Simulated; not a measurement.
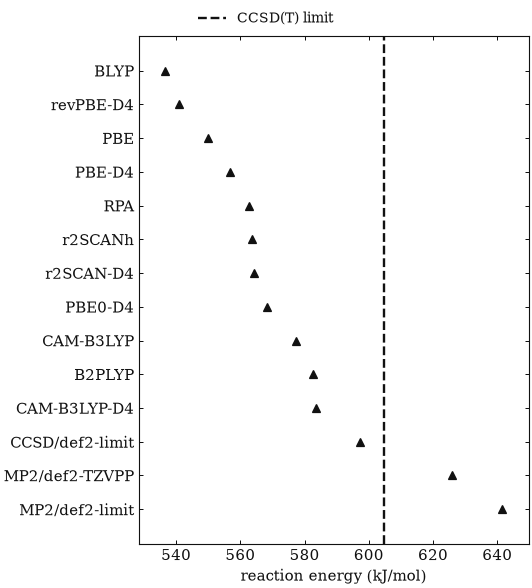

Electronic reaction energy of AlSiH₅O₂ (O[SiH2][O][AlH2]) → AlH₂O ([O][AlH2]) [doublet] + SiH₃O (O[SiH2]) [doublet] (SMILES in brackets) at several levels (functionals in def2-TZVPP unless a basis is named), isolated molecules at PBE0-D4 triple-zeta geometries, minima by their frequencies, no zero-point or thermal terms. The line is frozen-core CCSD(T) at the basis limit (MP2 extrapolated from triple and quadruple zeta, plus CCSD(T) less MP2 in a smaller set). RPA and B2PLYP hold a correlation term that converges slowly with the basis, so part of the distance to the limit is basis error. No dispersion term is added to BLYP, PBE, r2SCANh, CAM-B3LYP and B2PLYP. The distance of MP2/def2-TZVPP to the limit includes basis error. The limit lies 15.5 kJ/mol from CCSD(T)/def2-TZVPP, so the line itself is uncertain by a part of that.

Which level comes closest to the line (CCSD(T) limit), and which misses most?

Answer. Closest CCSD/def2-limit (597.1 kJ/mol), against 604.6 kJ/mol; farthest BLYP (536.7 kJ/mol).

What range do the values span, the line included?

Answer. From 536.7 kJ/mol (BLYP) to 641.4 kJ/mol (MP2/def2-limit).

Known limits of this run: one conformer of each flexible molecule.
